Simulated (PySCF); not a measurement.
# C4H11BO (SMILES COCB(C)C): what the fields show

Input file:

```
{"job": {"kind": "nmr", "xc": "PBE0", "basis": "pcSseg-1"}, "charge": 0, "multiplicity": 1}
C      2.629621    -0.879373    -0.423744
O      1.272814    -0.932722    -0.083753
C      0.603036     0.303934    -0.276100
B     -0.926519     0.279343     0.147753
C     -1.545680    -1.029519     0.750567
C     -1.779339     1.591419    -0.037242
H      3.034776    -1.878620    -0.274041
H      2.770731    -0.584668    -1.472762
H      3.174774    -0.167556     0.211686
H      1.126920     1.093130     0.293163
H      0.699443     0.605693    -1.334476
H     -2.568630    -0.928937     1.104466
H     -0.931502    -1.405531     1.566434
H     -1.525868    -1.818376    -0.000354
H     -1.283844     2.372235    -0.609091
H     -2.021601     2.009784     0.939351
H     -2.736131     1.381794    -0.511767
```

Command:

```sh
OMP_NUM_THREADS=1 python probes_run.py task.json out
```

Geometry: GFN2-xTB.

Method: PBE0/pcSseg-1, SCF density, gas phase, non-relativistic (PySCF 2.14.0).

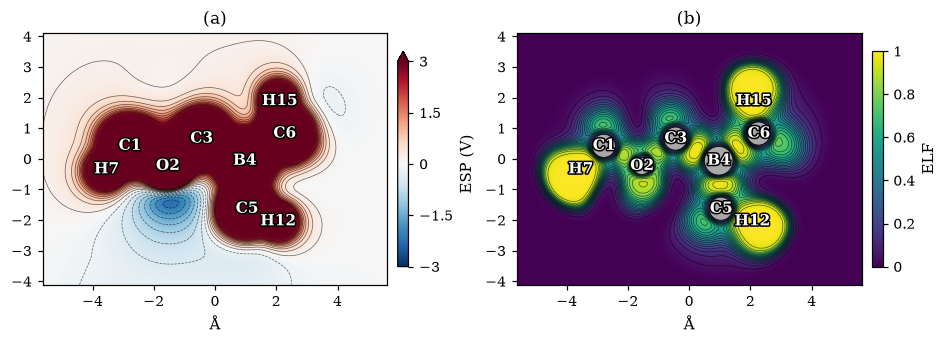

Figure 1. (a) electrostatic potential; (b) ELF on the plane of atoms C3, B4 and C5. Grey discs cover the atomic cores in the ELF map.

Q: What does the map show?

A:
- The section cuts through C, O, B and H sites.
- C–O (1.40 Å): the ELF peaks at about 0.90 between the atoms; a shared but strongly polarised pair.
- C–B (1.57 Å): the ELF peaks at about 1 between the atoms, as expected for localised, covalent bonding.
- C–H (1.09 Å): the ELF climbs to about 1 towards the hydrogen, as it does in any bond to H: an ordinary covalent bond to hydrogen.
- The ELF also peaks beside O2, away from the bonds: lone-pair regions.
- Outside the dense part of the molecule the potential is most negative (−2.3 V) near O2.

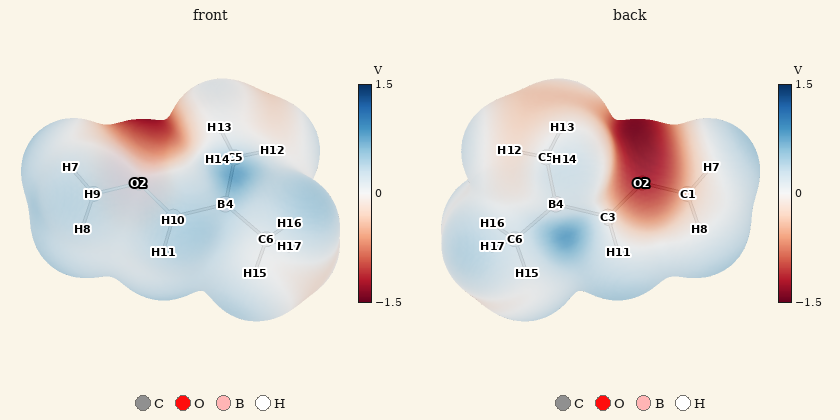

Figure 2. The electrostatic potential painted on the density surface at 0.001 e/bohr³, seen from the front and from behind; the colour scale runs from red (negative) to blue (positive).

Q: Which sites attract a positive test charge, and which a negative one?

A: A positive charge is drawn to the negative regions and a negative charge to the positive ones. The most negative region (about −1.4 V) lies over O2, the most positive (about +0.7 V) over B4. O2 is the likeliest acceptor of a hydrogen bond.

Q: How polar is the molecule by this calculation?

A: Its dipole moment is 1.14 D.

The PBE0/pcSseg-1 NMR shielding run behind this (17 atoms in its input) took 32 s on one thread of Intel Xeon Platinum 8259CL, with a peak memory of 0.73 GiB. The host was shared, so the time is rough.
